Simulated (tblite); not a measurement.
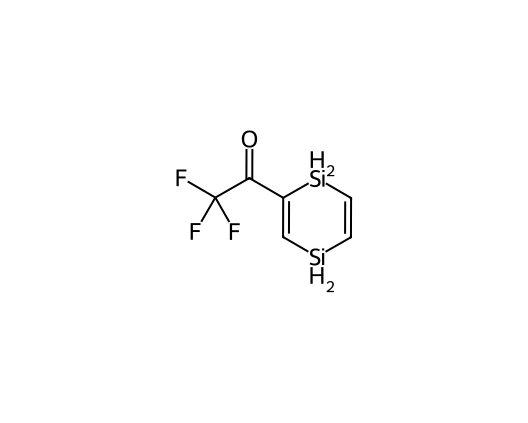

Source: calculation with tblite.

A structural formula.

### Write the SMILES.

O=C(C1=C[SiH2]C=C[SiH2]1)C(F)(F)F

### What is the molecular formula?

C6H7F3OSi2.

The GFN2-xTB harmonic vibrations run behind this (19 atoms in its input) took 1.2 s (wall time) on one thread of Arm Neoverse V1, with a peak memory of 0.18 GiB. The host was shared with other jobs.
